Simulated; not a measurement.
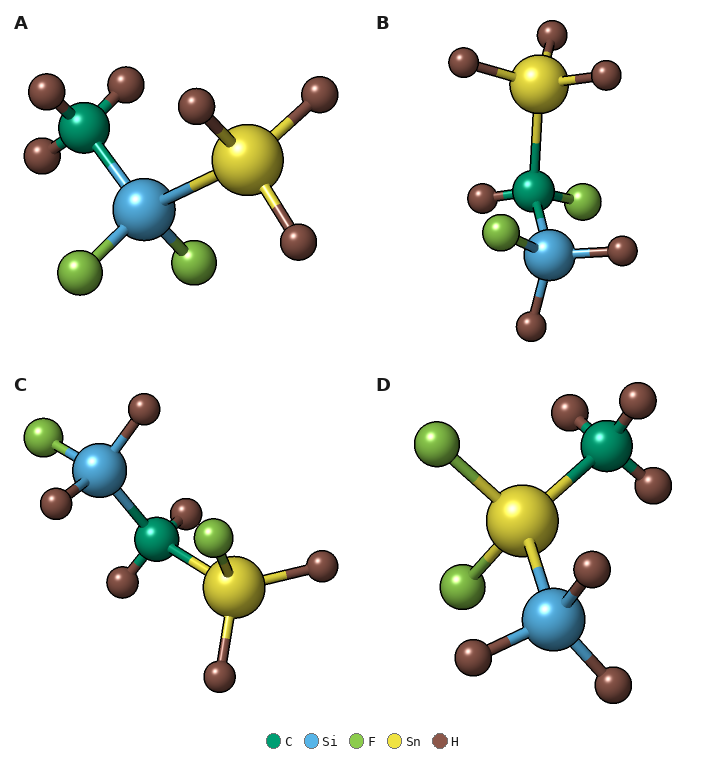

Source: calculation with the program.

Match each picture to its SMILES.
(1) F[SiH2][CH2][SnH2][F]
(2) F[SiH2][C@H](F)[SnH3]
(3) C[Si](F)(F)[SnH3]
(4) [CH3][Sn]([F])([F])[SiH3]

A is (3), B is (2), C is (1), D is (4).

Timing: 4 timed runs behind this (inputs of 11 atoms) needed 12 to 38 s of wall time each, on one NVIDIA H100 GPU, with 2 threads of AMD EPYC 7R13. The hosts and some GPUs were shared, so the times are rough. The program was a development build.
